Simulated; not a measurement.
# A CdSe/CdS heterostructure: alignment and tunnelling, part 3 of 6

Aim: the band alignment of CdSe/CdS and what a thin layer of the second crystal passes. The lead is CdSe zinc blende(111) and the layer set into it CdS zinc blende(111), on a common net of side 4.292 Å (-2.1 % and +2.2 % against typed lattice constants near PBE's). Layer spacings come from each crystal relaxed along the normal on that net, and the joins take bond lengths estimated from both crystals. The first steps treat the bulk crystals alone. r2SCAN has lattice constants of its own, so the true strain differs. A measured valence offset exists (0.42 eV, CdSe higher) and is compared at the end.

r2SCAN DFT, plane waves, PAW files (the session's first sound run).

So far. Step 3 (The bulk crystal and its band edges, strain -0.021 …): The searched edges give 1.03 eV, as on the mesh. Step 5 (Band edges, strain 0.0219, crystal CdS zinc blende(111)): The searched edges give 1.31 eV, as on the mesh.

## 6. Transmission through the layer, stack CdSe 10 / CdS 2, barrier thickness 3.42 Å

This step: r2SCAN DFT, plane waves, PAW files; ballistic transmission by layer matching, the first crystal as both leads.

System of this step: CdSe (10) / CdS (2). The cell holds 12 atoms: 5 Se, 6 Cd and 1 S. Cell: a = 4.292 Å, b = 4.292 Å, c = 21.167 Å, α = 90.0°, β = 90.0°, γ = 120.0°. Regions: 0: CdSe, 10 atoms (5 Se and 5 Cd); 1: CdS, 2 atoms (1 S and 1 Cd). The structure's axis is c.

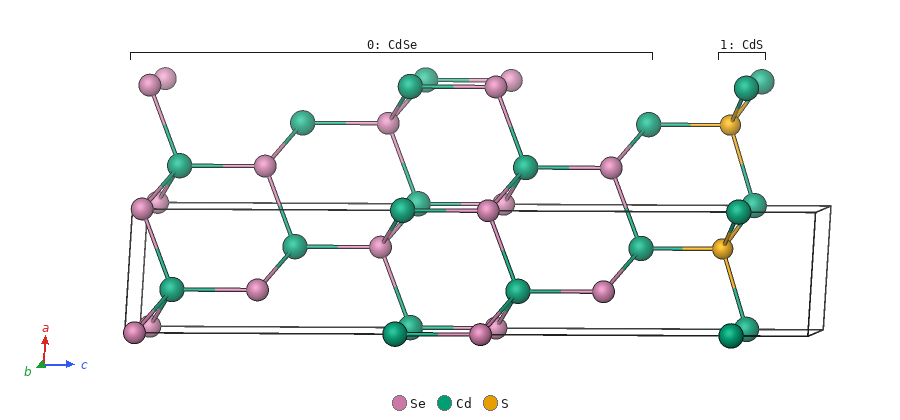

The cell of this step (selenium pink, cadmium teal, sulfur orange). Bonds to atoms that aren't drawn are left out. 2×1×1 cells are drawn. Some periodic images of atoms are drawn too.

The layer is set into the first crystal, whose middle serves as both leads. T(E) is solved over a window about the lead's gap, at the wavevectors (0, 0).

Contents of input.yaml:

```yaml
crystal:
  lattice:
    - [4.292, 0.0, 0.0]
    - [-2.146, 3.716981033, 0.0]
    - [0.0, 0.0, 21.1671209587]
  atoms:
    - { symbol: Se, position: [0.0, 0.0, 0.0] }
    - { symbol: Cd, position: [0.3333333333, 0.6666666667, 0.0436475239] }
    - { symbol: Se, position: [0.3333333333, 0.6666666667, 0.1688592279] }
    - { symbol: Cd, position: [0.6666666667, 0.3333333333, 0.2125067518] }
    - { symbol: Se, position: [0.6666666667, 0.3333333333, 0.3377184557] }
    - { symbol: Cd, position: [0.0, 0.0, 0.3813659796] }
    - { symbol: Se, position: [0.0, 0.0, 0.5065776836] }
    - { symbol: Cd, position: [0.3333333333, 0.6666666667, 0.5502252075] }
    - { symbol: Se, position: [0.3333333333, 0.6666666667, 0.6754369114] }
    - { symbol: Cd, position: [0.6666666667, 0.3333333333, 0.7190844353] }
    - { symbol: S, position: [0.6666666667, 0.3333333333, 0.8385769465] }
    - { symbol: Cd, position: [0.0, 0.0, 0.8734210267] }
kpoints:
  mp_grid: { grid: [8, 8, 1] }
scf:
  occupations: { method: fermi_dirac, width: 0.02585 }
  max_iter: 120
hamiltonian:
  xc: r2scan
output:
  eigenvalues: true
  transmission:
    leads: [[4, 6]]
    kpoints: [[0.0, 0.0]]
    e_range: [-2.02, 2.48]
    de: 0.06
  write_potential: true
  write_density: true
  volumetric_format: npy
```

Launch:

```console
dft run input.yaml --threads 4 --pin off --max-ram 16384MiB --backend cpu --events-out ev --progress --plain --runs-dir out
```

Numbers of over 12 decimals in the logs are rounded to 6 here.

The log of the run:

```text
[...]
Crystal: 12 atoms, lattice volume = 337.685 Å³
Basis set: ecut = 500 eV, 8591 PW (Γ), exchange–correlation on 128×128×640 points (64 copies of the dense FFT grid, shifted against one another)
Bands: 124, of which v1, the nominal top of the filled ones, is band 103 counted from 1 (102 counted from 0)
Symmetry: 6 space group operations
[...]
k-points: 10 of 64 (time reversal used)
[...]
SCF iter   1: F=—  HF=-77914.679894 eV  |F-HF|=—  |Δ(HF+E_count)|=         —  Δρ=5.32e-3  dr2=6.03e-2  dr2_τ=9.08e-2  ethr=1.77e-3  ⟨swp⟩=6.0  Hψ=4361  notcnv=0  defer=8
[...]
SCF iter   8: F=-77914.733549 eV  HF=-77914.733549 eV  |F-HF|=3.52e-9  |Δ(HF+E_count)|=   7.67e-8  Δρ=1.57e-6  dr2=1.19e-8  dr2_τ=8.72e-10  ethr=4.85e-11  ⟨swp⟩=8.4  Hψ=4537  notcnv=0
SCF 1 converged in 8 iterations: F = -77914.733549 eV  dr2 = 1.19e-8
[...]
transmission: 5 of 29 steps passed
transmission: 13 of 29 steps passed
transmission: 21 of 29 steps passed
transmission: 29 of 29 steps passed
SCF converged after 8 iterations
Free energy (F): -77914.733549 eV
[...]
Internal energy: -77914.733549 eV  (E = F + TS)
E sigma→0 (E₀):  -77914.733549 eV
Fermi energy:    7.409261 eV
[...]
--- Band table (eV; the first three rows and the last of 10) ---
  k-point 0: bands = [... 99 lower, 6.7226, 6.7711, 6.8861, 6.8861, 7.9139, 9.0842, 9.2025, 9.6959, ... 17 higher]
  k-point 1: bands = [... 99 lower, 6.3886, 6.6536, 6.6700, 6.7526, 8.7601, 9.5589, 9.7236, 10.2841, ... 17 higher]
  k-point 2: bands = [... 99 lower, 6.1037, 6.3301, 6.3556, 6.4924, 9.7164, 9.9391, 10.4665, 10.9293, ... 17 higher]
  k-point 9: bands = [... 99 lower, 5.3194, 5.5749, 5.6618, 5.6836, 10.9498, 11.1287, 11.2159, 11.2568, ... 17 higher]
--- Transmission ---
  basis      : 163 plane waves across, 29 finite elements along
  points     : 1, as listed
  energies   : 76 from -2.020000 to 2.480000 eV about the Fermi level, 0.060000 eV apart; the leads are filled to 0.000000 eV, and channels, transmission and decay are at 0.020000 eV
  crystal 0  : Se1Cd1, at the sites [4, 6], period 3.5743 Å, over 17.87 Å; its Hamiltonian steps by up to 22.7 meV
    offset         : up to 0.0000 Å between an atom of the period and one for which it stands
    channels       : 0.000000e0 a spin
    conductance    : none, the energies end too early or step too widely for 300 K: set another output.transmission.e_range or a lower de, or, where they end at an eighth of basis.ecutwfc, a higher one
    slowest decay  : 0.0804 /Å at (0.0000, 0.0000)
  junction   : crystal 0 to crystal 0, 8.94 to 26.53 Å
    transmission   : 0.000000e0 a spin
[...]
```

Wall time 39 s (4 threads of Arm Neoverse V1, shared host); peak memory 1.9 GiB.

Numbers from this step:

```
free energy                                     : -77914.7335 eV
Fermi energy                                    : 7.409 eV
potential step in the lower lead                : 22.7 meV
slowest decay in the lead, at its filling level : 0.0804 Å⁻¹
```

One spin. Transmission, mean over the listed wavevectors against energy, zero at the Fermi level:

```
energy (eV)  transmission, mean over the listed wavevectors
     -2.020                                           0.980
     -1.780                                           0.980
     -1.600                                           0.980
     -1.420                                           0.980
     -1.180                                            1.07
     -1.000                                            1.40
     -0.820                                            1.56
     -0.580                                           0.328
     -0.400                                               0
     -0.220                                               0
      0.020                                               0
      0.200                                               0
      0.380                                               0
      0.620                                           0.963
      0.800                                           0.982
      0.860                                           0.983
      0.980                                           0.982
      1.220                                           0.974
      1.400                                           0.962
      1.580                                           0.941
      1.820                                           0.878
      2.000                                           0.752
      2.180                                           0.367
      2.420                                           0.381
```

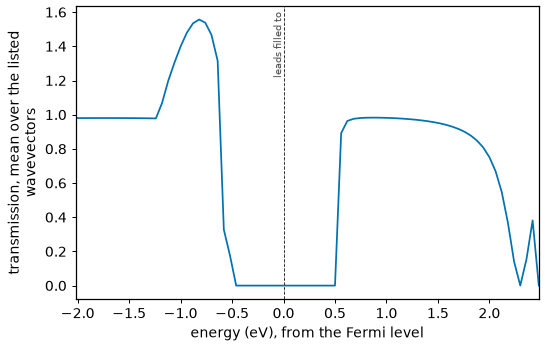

Transmission, mean over the listed wavevectors against energy.

Lower lead, k parallel (0, 0); values up to 1.5 1/Å, a degenerate pair printed once or twice; energies at which all values exceed this have no row. The Im kz of the slowest decaying states by energy, zero at the Fermi level:

```
energy (eV)  decay 1 (Å⁻¹)  decay 2 (Å⁻¹)  decay 3 (Å⁻¹)  decay 4 (Å⁻¹)
     -2.020          0.565           1.12           1.31              -
     -1.480          0.350           1.13           1.25              -
     -1.000           1.14           1.20           1.44              -
     -0.520         0.0377           1.14           1.17           1.37
      0.020         0.0804          0.385           1.05           1.23
      0.500         0.0290          0.482          0.969           1.24
      0.980          0.533          0.868           1.18           1.47
      1.520          0.562          0.729           1.13           1.46
      2.000          0.562          0.572           1.07           1.45
```

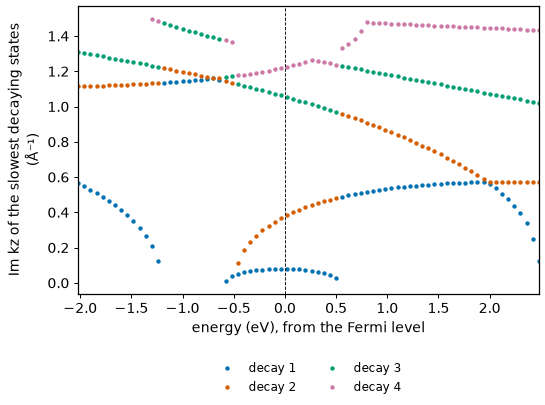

Im kz of the slowest decaying states against energy.

Lower lead, k parallel (0, 0). Table of Re kz of states that move upwards by energy, zero at the Fermi level:

```
energy (eV)  channel 1 (Å⁻¹)  channel 2 (Å⁻¹)  channel 3 (Å⁻¹)
    -2.0200           -0.266                -                -
    -1.7800           -0.231                -                -
    -1.4800           -0.187                -                -
    -1.2400           -0.150                -                -
    -1.0000           -0.543           -0.543           -0.111
    -0.7600           -0.349           -0.349          -0.0665
    -0.5200          -0.0995          -0.0995                -
    -0.2200                -                -                -
     0.0200                -                -                -
     0.2600                -                -                -
     0.5000                -                -                -
     0.7400           0.0774                -                -
     0.9800            0.126                -                -
     1.2200            0.172                -                -
     1.5200            0.230                -                -
     1.7600            0.281                -                -
     2.0000            0.342                -                -
     2.2400            0.425                -                -
```

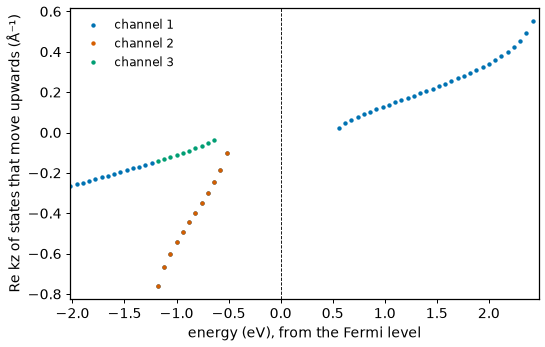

Re kz of states that move upwards against energy.

At the listed wavevectors the lead's channels close after -0.52 eV and open again at +0.56 eV (grid energies). At +0.76 eV, 0.2 eV over the upper of these grid energies, the mean transmission is 0.98, and at -0.72 eV it is 1.5. In the worse lead the potential repeats within 23 meV, which the program lets pass.

## 7. T(E) of the stack, stack CdSe 10 / CdS 4, barrier thickness 6.71 Å

System of this step: CdSe (10) / CdS (4). The cell holds 14 atoms: 5 Se, 7 Cd and 2 S. Cell: a = 4.292 Å, b = 4.292 Å, c = 24.588 Å, α = 95.0°, β = 85.0°, γ = 120.0°. Regions: 0: CdSe, 10 atoms (5 Se and 5 Cd); 1: CdS, 4 atoms (2 S and 2 Cd). The structure's axis is c.

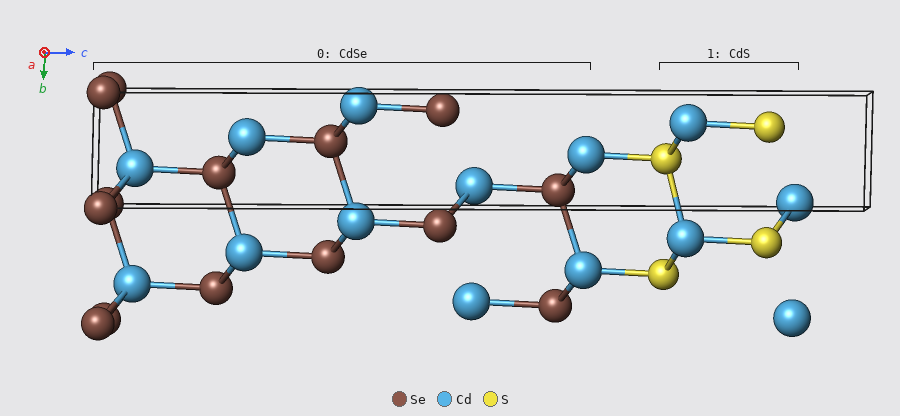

The cell of this step (selenium brown, cadmium blue, sulfur yellow). Bonds to atoms that aren't drawn are left out. 1×2×1 cells are drawn. Some periodic images of atoms are drawn too.

A thicker layer on the same net, with the same lead.

Contents of input.yaml:

```yaml
crystal:
  lattice:
    - [4.292, 0.0, 0.0]
    - [-2.146, 3.716981033, 0.0]
    - [2.146, -1.2389936777, 24.4629234126]
  atoms:
    - { symbol: Se, position: [0.0, 0.0, 0.0] }
    - { symbol: Cd, position: [0.3207443171, 0.6792556829, 0.0377670486] }
    - { symbol: Se, position: [0.2846301913, 0.7153698087, 0.1461094261] }
    - { symbol: Cd, position: [0.6053745084, 0.3946254916, 0.1838764748] }
    - { symbol: Se, position: [0.5692603826, 0.4307396174, 0.2922188522] }
    - { symbol: Cd, position: [-0.1099953003, 0.1099953003, 0.3299859009] }
    - { symbol: Se, position: [-0.1461094261, 0.1461094261, 0.4383282784] }
    - { symbol: Cd, position: [0.174634891, 0.825365109, 0.476095327] }
    - { symbol: Se, position: [0.1385207652, 0.8614792348, 0.5844377045] }
    - { symbol: Cd, position: [0.4592650823, 0.5407349177, 0.6222047531] }
    - { symbol: S, position: [0.4248005119, 0.5751994881, 0.7255984643] }
    - { symbol: Cd, position: [-0.2519160419, 0.2519160419, 0.7557481258] }
    - { symbol: S, position: [-0.2867749663, 0.2867749663, 0.860324899] }
    - { symbol: Cd, position: [0.0365084798, 0.9634915202, 0.8904745605] }
kpoints:
  mp_grid: { grid: [8, 8, 1] }
scf:
  occupations: { method: fermi_dirac, width: 0.02585 }
  max_iter: 120
hamiltonian:
  xc: r2scan
output:
  eigenvalues: true
  transmission:
    leads: [[4, 6]]
    kpoints: [[0.0, 0.0]]
    e_range: [-2.02, 2.48]
    de: 0.06
  write_potential: true
  write_density: true
  volumetric_format: npy
  elf: true
```

The log of the run:

```text
Warning: crystal.symmetry: narrowed to the stabiliser of the k-point mesh — unitary ops 6 → 2; excluded 4 operations that carry a point of the 8×8×1 mesh (shift [0, 0, 0]) off the mesh (the run samples exactly the mesh kpoints.mp_grid names, as under crystal.symmetry.detect: false, and its converged state has the mesh's symmetry, not the crystal's; ε∞, the Born charges and the force constants of a linear response (`dielectric:` by the response, `phonons.method: dfpt`) are averaged over those of the crystal's operations that the state keeps within a tolerance, where `mesh_tensors`, `unaveraged_element` or `gamma_mean_max_change_ev_ang2` stands beside them; [rest of the remark cut]
[...]
Crystal: 14 atoms, lattice volume = 390.264 Å³
Basis set: ecut = 500 eV, 9893 PW (Γ), exchange–correlation on 128×128×720 points (64 copies of the dense FFT grid, shifted against one another)
Bands: 140, of which v1, the nominal top of the filled ones, is band 116 counted from 1 (115 counted from 0)
Symmetry: 2 space group operations
k-points: 21 of 64 (time reversal used)
[...]
SCF iter   1: F=—  HF=-87090.248685 eV  |F-HF|=—  |Δ(HF+E_count)|=         —  Δρ=5.40e-3  dr2=7.23e-2  dr2_τ=1.06e-1  ethr=1.77e-3  ⟨swp⟩=6.0  Hψ=10323  notcnv=0  defer=31
[...]
SCF iter   8: F=-87090.312080 eV  HF=-87090.312080 eV  |F-HF|=7.28e-9  |Δ(HF+E_count)|=   1.02e-7  Δρ=1.51e-6  dr2=1.68e-8  dr2_τ=9.19e-10  ethr=4.31e-11  ⟨swp⟩=8.8  Hψ=11326  notcnv=0
SCF 1 converged in 8 iterations: F = -87090.312080 eV  dr2 = 1.68e-8
[...]
transmission: 5 of 34 steps passed
transmission: 13 of 34 steps passed
[...]
transmission: 34 of 34 steps passed
SCF converged after 8 iterations
Free energy (F): -87090.312080 eV
[...]
Internal energy: -87090.312080 eV  (E = F + TS)
E sigma→0 (E₀):  -87090.312080 eV
Fermi energy:    7.328514 eV
[...]
--- Band table (eV; the first three rows and the last of 21) ---
  k-point 0: bands = [... 112 lower, 6.6687, 6.6688, 6.8147, 6.8147, 7.8235, 8.8195, 8.8754, 9.4130, ... 20 higher]
  k-point 1: bands = [... 112 lower, 6.3488, 6.5589, 6.5779, 6.6956, 8.6450, 9.3231, 9.3873, 9.9547, ... 20 higher]
  k-point 2: bands = [... 112 lower, 6.0504, 6.2536, 6.2971, 6.4244, 9.5727, 9.7771, 10.2001, 10.6197, ... 20 higher]
  k-point 20: bands = [... 112 lower, 5.7150, 5.8432, 5.8904, 6.0468, 9.8663, 9.9427, 10.2203, 10.5646, ... 20 higher]
--- Transmission ---
  basis      : 163 plane waves across, 34 finite elements along
  points     : 1, as listed
[...]
channels       : 0.000000e0 a spin
[...]
slowest decay  : 0.0804 /Å at (0.0000, 0.0000)
  junction   : crystal 0 to crystal 0, 8.94 to 29.82 Å
    transmission   : 0.000000e0 a spin
[...]
```

It took 97 s on 4 threads; peak memory 2.7 GiB.

Numbers from this step:

```yaml
free_energy: -87090.3121 eV
fermi_energy: 7.329 eV
potential_step_in_the_lower_lead: 37.8 meV
```

One spin. Transmission, mean over the listed wavevectors against energy, zero at the Fermi level:

```
energy (eV)  transmission, mean over the listed wavevectors
    -2.0200                                           0.969
    -1.7800                                           0.959
    -1.4800                                           0.944
    -1.2400                                           0.927
    -1.1200                                           0.981
    -1.0000                                           0.979
    -0.7600                                           0.888
    -0.5200                                         0.00961
    -0.2200                                               0
     0.0200                                               0
     0.2600                                               0
     0.5000                                               0
     0.7400                                           0.951
     0.9800                                           0.968
     1.2200                                           0.969
     1.5200                                           0.976
     1.7600                                           0.995
     2.0000                                           0.596
     2.2400                                           0.129
     2.3000                                           0.186
```

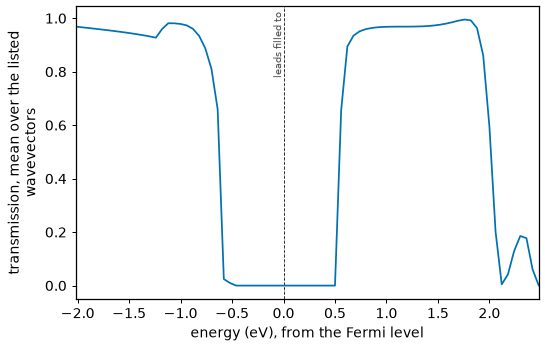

Transmission, mean over the listed wavevectors, plotted against energy.

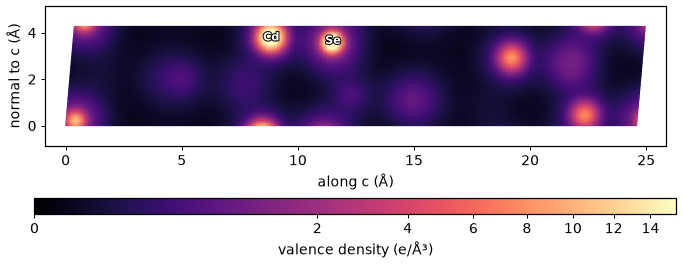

Valence density in the ca plane at fractional y = 0.110, with atoms of Cd and Se within 0.2 Å of it. It is the smooth field of the valence electrons, not physical close to the nuclei. The colour scale is stretched toward low values.

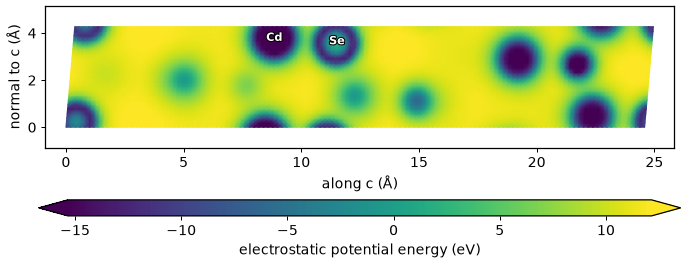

Electrostatic potential energy in the ca plane at fractional y = 0.110, with atoms of Cd and Se within 0.2 Å of it. With pseudopotentials it is smooth inside the atoms' cores, unlike the true potential.

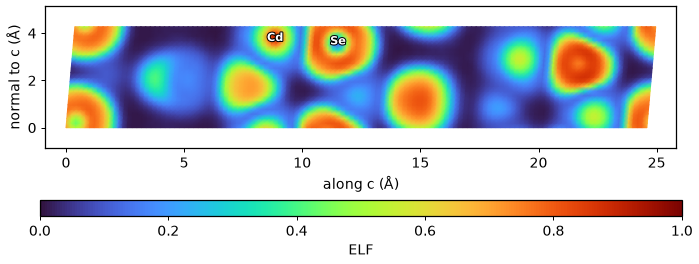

ELF in the ca plane at fractional y = 0.110, with atoms of Cd and Se within 0.2 Å of it. It is the smooth field of the valence electrons, not physical close to the nuclei.

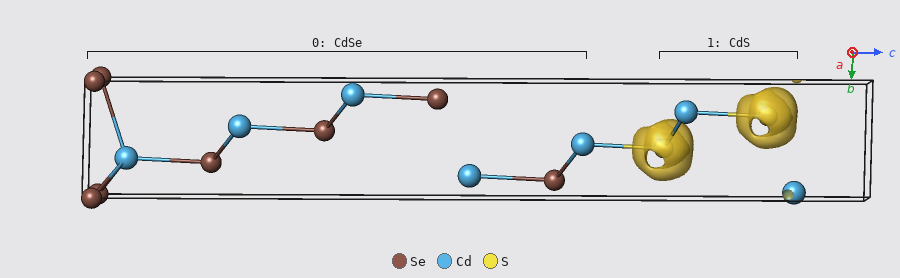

Surface of ELF = 0.83. Bonds to atoms that aren't drawn are left out.

At the listed wavevectors the lead's channels close after -0.52 eV and open again at +0.56 eV (grid energies). At +0.76 eV, 0.2 eV over the upper of these grid energies, the mean transmission is 0.95, and at -0.72 eV it is 0.84. In the worse lead the potential repeats within 38 meV, which the program flags as too much for a lead, so a field runs through the lead, as a polar stacking gives, or the lead is short.

[end of part 3 of 6]

[Logs are printed without paths, hosts, clocks, repeated set-up lines and the standing remarks that a program may print on its own settings, such as how far it seeks lower states.]

[Hosts, paths, dates, database ids (printed as entryN), source tags and the programs' standing remarks are cut or masked in the printed files.]
